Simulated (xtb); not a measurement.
# Si4H10S (charge +1): energy and gradient calculation

System: Si4H10S, charge +1, multiplicity 2.
Method: GFN1-xTB (xtb 6.7.1).

The geometry is that of the parent species in another charge or spin state. The geometry comes from this level: GFN2-xTB.

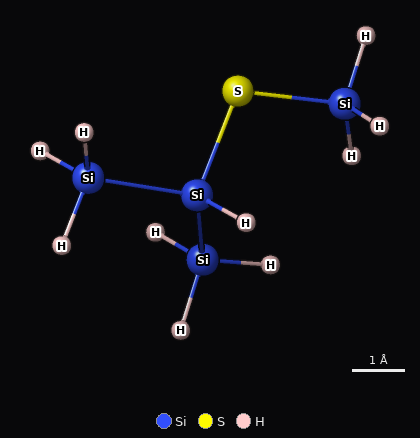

**Figure 1.** The input geometry (ball-and-stick view, seen at a tilt).

Input (mol.coord)
```
$coord
     -3.124114126493      1.717137437664      4.315416372718  si
      0.641921067274      1.726415992936      2.910461690842  s
      0.383538814254      0.541784479930     -1.059285979159  si
     -0.988704708404     -3.629143433299     -1.301945710822  si
      4.335560853206      1.428595155695     -2.751138881275  si
     -2.797663938463      2.093986621437      7.013283874540  h
     -4.522416972409      3.761953385338      3.108958522973  h
     -4.265263041370     -0.718398283538      3.711138649846  h
     -1.577411088009      2.262531294492     -2.041452235172  h
     -1.346524350102     -4.273294377400     -3.970427971406  h
      0.904044978021     -5.366878885721     -0.271799308505  h
     -3.371970604998     -4.220230867821     -0.016062672059  h
      5.288115100847      4.000965945580     -2.404525315496  h
      6.254993472511     -0.301127857959     -1.759448405594  h
      4.185875646875      0.975703392667     -5.483172631430  h
$end
```

Launch command:
```bash
xtb mol.coord -c 1 -u 1 --gfn 1 --grad > run.log
```

Log
```
* xtb version 6.7.1
   ID    Z sym.   atoms
    1   14 si     1, 3-5
    2   16 s      2
    3    1 h      6-15

           -------------------------------------------------
          |                Calculation Setup                |
           -------------------------------------------------

          program call               : xtb mol.coord -c 1 -u 1 --gfn 1 --grad
          coordinate file            : mol.coord
          omp threads                :                     1

           -------------------------------------------------
          |                 G F N 1 - x T B                 |
           -------------------------------------------------

      * Hamiltonian:
        H0-scaling (s, p, d)           1.850000    2.250000    2.000000
        zeta-weighting                 0.000000
      * Dispersion:
        s8                             2.400000
        a1                             0.630000
        a2                             5.000000
        s9                             0.000000
      * Repulsion:
        kExp                           1.500000
        rExp                           1.000000
      * Coulomb:
        alpha                          2.000000
        third order                    atomic
        anisotropic                    false
      * Halogen bond correction:
        rad-scale                      1.300000
        damping                        0.440000

          ...................................................
          :                      SETUP                      :
          :.................................................:
          :  # basis functions                  70          :
          :  # atomic orbitals                  65          :
          :  # shells                           35          :
          :  # electrons                        31          :
          :  # halogen bonds                     0          :
          :  max. iterations                   250          :
          :  Hamiltonian                  GFN1-xTB          :
          :  restarted?                      false          :
          :  GBSA solvation                  false          :
          :  PC potential                    false          :
          :  electronic temp.          300.0000000     K    :
          :  accuracy                    1.0000000          :
          :  -> integral cutoff          0.2500000E+02      :
          :  -> integral neglect         0.1000000E-07      :
          :  -> SCF convergence          0.1000000E-05 Eh   :
          :  -> wf. convergence          0.2000000E-04 e    :
          :  Broyden damping             0.4000000          :
          :  net charge                          1          :
          :  unpaired electrons                  1          :
          ...................................................

 iter      E             dE          RMSdq      gap      omega  full diag
   1    -16.1643196 -0.161643E+02  0.541E+00    3.33       0.0  T
   2    -16.2215766 -0.572571E-01  0.292E+00    3.01       1.0  T
   3    -16.2215867 -0.100353E-04  0.750E-01    2.94       1.0  T
   4    -16.2258815 -0.429481E-02  0.333E-01    2.97       1.0  T
   5    -16.2274778 -0.159633E-02  0.641E-02    3.00       1.0  T
   6    -16.2274872 -0.936402E-05  0.534E-02    2.99       1.0  T
   7    -16.2275229 -0.356974E-04  0.219E-02    2.99       1.2  T
   8    -16.2275268 -0.389750E-05  0.219E-03    2.99      11.8  T
   9    -16.2275268 -0.989063E-08  0.106E-03    2.99      24.4  T
  10    -16.2275268 -0.148770E-07  0.367E-04    2.99      70.4  T
  11    -16.2275268 -0.143933E-08  0.588E-05    2.99     439.0  T
  12    -16.2275268 -0.594582E-10  0.238E-05    2.99    1086.3  T

   *** convergence criteria satisfied after 12 iterations ***

         #    Occupation            Energy/Eh            Energy/eV
      -------------------------------------------------------------
         1        2.0000           -1.0128360             -27.5607
       ...           ...                  ...                  ...
        10        2.0000           -0.6239268             -16.9779
        11        2.0000           -0.6097946             -16.5934
        12        2.0000           -0.6045059             -16.4494
        13        2.0000           -0.5923346             -16.1182
        14        2.0000           -0.5833927             -15.8749
        15        2.0000           -0.5791091             -15.7584
        16        1.0000           -0.5504380             -14.9782 (HOMO)
        17                         -0.4405993             -11.9893 (LUMO)
        18                         -0.4281707             -11.6511
        19                         -0.4051721             -11.0253
        20                         -0.3670403              -9.9877
        21                         -0.3609288              -9.8214
       ...                                ...                  ...
        65                          1.5893855              43.2494
      -------------------------------------------------------------
                  HL-Gap            0.1098387 Eh            2.9889 eV
             Fermi-level           -0.5301435 Eh          -14.4259 eV

 SCC (total)                   0 d,  0 h,  0 min,  0.021 sec
 SCC setup                      ...        0 min,  0.000 sec (  0.511%)
 Dispersion                     ...        0 min,  0.000 sec (  0.282%)
 classical contributions        ...        0 min,  0.000 sec (  0.119%)
 integral evaluation            ...        0 min,  0.005 sec ( 22.658%)
 iterations                     ...        0 min,  0.007 sec ( 32.257%)
 molecular gradient             ...        0 min,  0.009 sec ( 42.508%)
 printout                       ...        0 min,  0.000 sec (  1.585%)

         :::::::::::::::::::::::::::::::::::::::::::::::::::::
         ::                     SUMMARY                     ::
         :::::::::::::::::::::::::::::::::::::::::::::::::::::
         :: total energy             -16.107500920002 Eh    ::
         :: gradient norm              0.062226754750 Eh/a0 ::
         :: HOMO-LUMO gap              2.988863343014 eV    ::
         ::.................................................::
         :: SCC energy               -16.227526810193 Eh    ::
         :: -> electrostatic           0.086315461302 Eh    ::
         :: repulsion energy           0.127752366797 Eh    ::
         :: dispersion energy         -0.007726476607 Eh    ::
         :: halogen bond corr.         0.000000000000 Eh    ::
         :: add. restraining           0.000000000000 Eh    ::
         :: total charge               1.000000000000 e     ::
         :::::::::::::::::::::::::::::::::::::::::::::::::::::

           -------------------------------------------------
          |                Property Printout                |
           -------------------------------------------------

    * Orbital Energies and Occupations

         #    Occupation            Energy/Eh            Energy/eV
      -------------------------------------------------------------
         1        2.0000           -1.0128360             -27.5607
       ...           ...                  ...                  ...
         4        2.0000           -0.7594984             -20.6670
         5        2.0000           -0.7463875             -20.3102
         6        2.0000           -0.6312038             -17.1759
         7        2.0000           -0.6290965             -17.1186
         8        2.0000           -0.6278600             -17.0849
         9        2.0000           -0.6264433             -17.0464
        10        2.0000           -0.6239268             -16.9779
        11        2.0000           -0.6097946             -16.5934
        12        2.0000           -0.6045059             -16.4494
        13        2.0000           -0.5923346             -16.1182
        14        2.0000           -0.5833927             -15.8749
        15        2.0000           -0.5791091             -15.7584
        16        1.0000           -0.5504380             -14.9782 (HOMO)
        17                         -0.4405993             -11.9893 (LUMO)
        18                         -0.4281707             -11.6511
        19                         -0.4051721             -11.0253
        20                         -0.3670403              -9.9877
        21                         -0.3609288              -9.8214
        22                         -0.3476020              -9.4587
        23                         -0.3402819              -9.2595
        24                         -0.3371856              -9.1753
        25                         -0.3309447              -9.0055
        26                         -0.3161814              -8.6037
        27                         -0.3047799              -8.2935
       ...                                ...                  ...
        65                          1.5893855              43.2494
      -------------------------------------------------------------
                  HL-Gap            0.1098387 Eh            2.9889 eV
             Fermi-level           -0.5301435 Eh          -14.4259 eV

  Mulliken/CM5 charges         n(s)   n(p)   n(d)
     1si    0.37022  0.08757   1.291  1.705  0.634
     2s    -0.12831 -0.08574   1.871  4.267 -0.010
     3si    0.35185  0.24066   1.354  1.606  0.688
     4si    0.37486  0.12203   1.370  1.764  0.491
     5si    0.37461  0.12192   1.369  1.775  0.481
     6h    -0.03142  0.05654   1.031  0.000  0.000
     7h    -0.04994  0.03658   1.050  0.000  0.000
     8h    -0.06242  0.02466   1.062  0.000  0.000
     9h    -0.03902  0.04693   1.039  0.000  0.000
    10h    -0.02906  0.05600   1.029  0.000  0.000
    11h    -0.03209  0.05289   1.032  0.000  0.000
    12h    -0.02068  0.06380   1.021  0.000  0.000
    13h    -0.01534  0.06973   1.015  0.000  0.000
    14h    -0.03081  0.05428   1.031  0.000  0.000
    15h    -0.03244  0.05215   1.032  0.000  0.000

Wiberg/Mayer (AO) data.
largest (>0.10) Wiberg bond orders for each atom

 ---------------------------------------------------------------------------
     #   Z sym  total        # sym  WBO       # sym  WBO       # sym  WBO
 ---------------------------------------------------------------------------
     1  14 si   4.046 --     2 s    1.100     7 h    0.926     6 h    0.922
                             8 h    0.911     3 si   0.158
     2  16 s    2.617 --     3 si   1.268     1 si   1.100
     3  14 si   4.176 --     2 s    1.268     9 h    0.863     5 si   0.795
                             4 si   0.785     1 si   0.158
     4  14 si   3.758 --    11 h    0.886    12 h    0.883    10 h    0.881
                             3 si   0.785     5 si   0.119
     5  14 si   3.732 --    14 h    0.884    13 h    0.882    15 h    0.880
                             3 si   0.795     4 si   0.119
     6   1 h    0.988 --     1 si   0.922
     7   1 h    0.990 --     1 si   0.926
     8   1 h    0.987 --     1 si   0.911
     9   1 h    0.991 --     3 si   0.863
    10   1 h    0.988 --     4 si   0.881
    11   1 h    0.990 --     4 si   0.886
    12   1 h    0.991 --     4 si   0.883
    13   1 h    0.988 --     5 si   0.882
    14   1 h    0.989 --     5 si   0.884
    15   1 h    0.987 --     5 si   0.880
 ---------------------------------------------------------------------------

Topologies differ in total number of bonds
Writing topology from bond orders to xtbtopo.mol

 dipole moment from electron density (au)
     X       Y       Z
   0.2610  -0.1731  -1.0279  total (Debye):    2.731

           -------------------------------------------------
          | TOTAL ENERGY              -16.107500920002 Eh   |
          | GRADIENT NORM               0.062226754750 Eh/α |
          | HOMO-LUMO GAP               2.988863343014 eV   |
           -------------------------------------------------

------------------------------------------------------------------------
------------------------------------------------------------------------
 total:
 *  cpu-time:     0 d,  0 h,  0 min,  0.030 sec
 * ratio c/w:     1.000 speedup
 SCF:
 *  cpu-time:     0 d,  0 h,  0 min,  0.021 sec
 * ratio c/w:     1.000 speedup
```

Standard error
```
normal termination of xtb
```

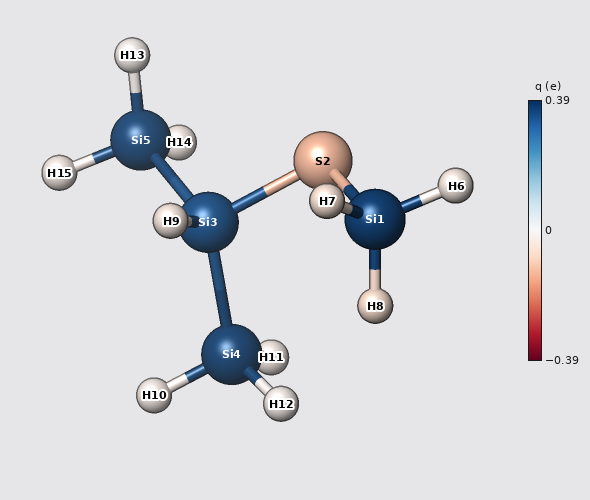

**Figure 2.** Mulliken charges, as the colour of each atom (ball-and-stick view, seen at a tilt; atoms are numbered from 1 in the order of the input). By element: Si +0.35 to +0.37, S −0.13 and H −0.06 to −0.02 e.

Results in brief

| quantity | value |
| --- | --- |
| outcome | converged |
| electrons treated | 31 |
| total energy | −16.107501 hartree |
| dispersion energy | −0.007726 hartree |
| basis functions | 70 |
| largest force | 2.398 eV/Å |
| hardware | 1 thread of AMD EPYC (Zen 5), 450 GiB of memory available, shared host |
| peak memory | 0.068 GiB |
